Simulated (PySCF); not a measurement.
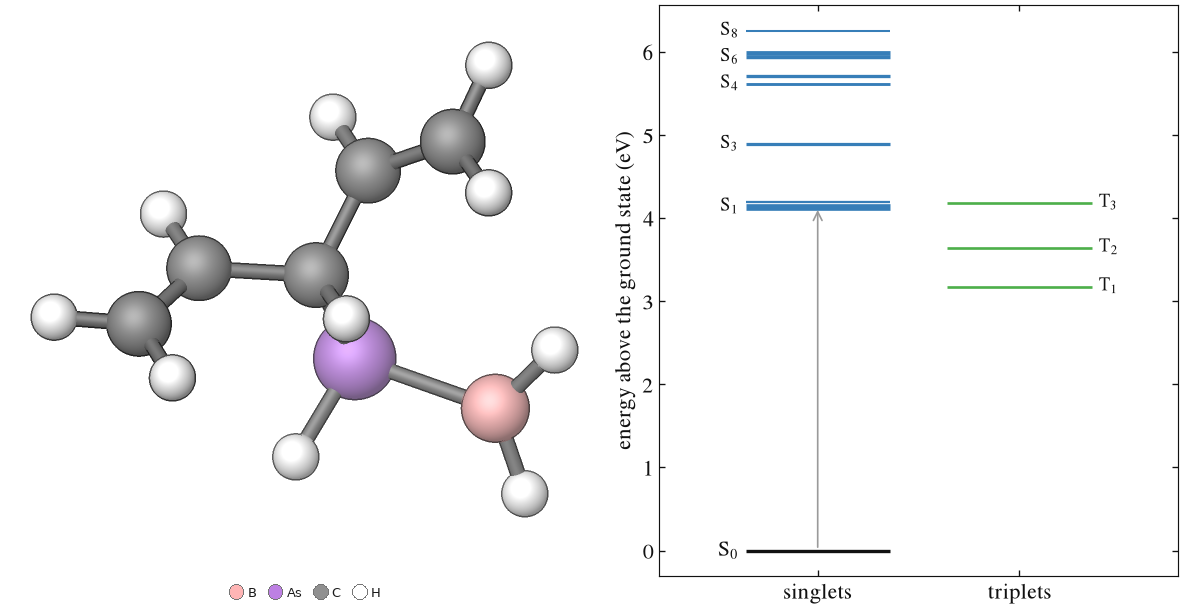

State diagram of C₅H₁₀AsB, SMILES B[AsH]C(C=C)C=C. Vertical TDDFT excitations, PBE0/def2-SVPD, PySCF 2.14.0, at a GFN2-xTB geometry (no frequency check), gas phase. Triplets in the Tamm-Dancoff approximation; only the lowest 8 singlets and 3 triplets were computed. Thicker singlet lines are brighter; the arrow marks the brightest.

Q: What is the vertical gap between S1 and T1?

A: 0.96 eV: S1 at 4.14 eV, T1 at 3.18 eV.

Q: What character does the calculation give T1?

A: Mainly HOMO−1 → LUMO (59 %).

Q: What are the energy, strength and character of the state that the arrow marks?

A: S1 at 4.14 eV (300 nm), f = 0.098, mainly HOMO → LUMO (94 %) (S2 lies within 0.06 eV, too close to order).

Known limits of this run: the tight-binding geometry is rougher than a DFT one and adds to the error; one conformer of a flexible molecule; core orbitals are frozen in the response.

Run time: the TDDFT PBE0/def2-SVPD run behind this (17 atoms in its input) took 97 s (wall time) on one thread of Arm Neoverse N1, with a peak memory of 0.95 GiB. The host was shared with other jobs, which can slow a run.
